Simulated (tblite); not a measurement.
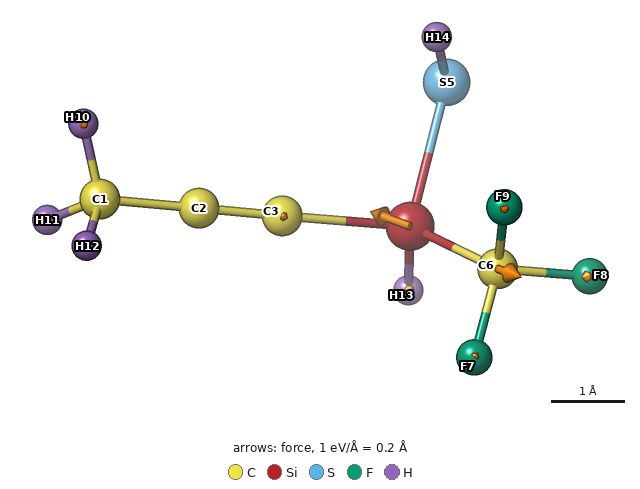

Starting geometry of C₄H₅F₃SSi with the computed forces as orange arrows. Style: ball-and-stick. Shown at a tilt.

The calculation used GFN2-xTB geometry optimisation, gas phase (tblite 0.8.0). 

What follows when this structure is relaxed?

Answer. It isn't relaxed: the largest force vector, on the Si atom, is 3.66 eV/Å. The final displacements have little in common with the starting forces (cosine between the two patterns 0.12). The energy falls by 28.8 kJ/mol in 108 geometry steps. The atom that moves furthest after the best rigid fit is an H atom (0.83 Å). Largest moves by element: H 0.83 Å, F 0.44 Å, Si 0.28 Å, C 0.24 Å, S 0.12 Å. Some distances before and after: C–Si 1.836 → 1.951 Å, C–Si 1.880 → 1.833 Å, H–Si 1.476 → 1.452 Å, S–Si 2.165 → 2.144 Å. Among the angles between lasting bonds that change: C–Si–C 113.6° → 103.7°, C–Si–H 107.8° → 117.0°, C–Si–S 105.2° → 113.0°. Among other motions, groups turn about S–Si by about 40°. Cost: 1.3 s on 1 thread of Arm Neoverse N1, with other jobs on the host.
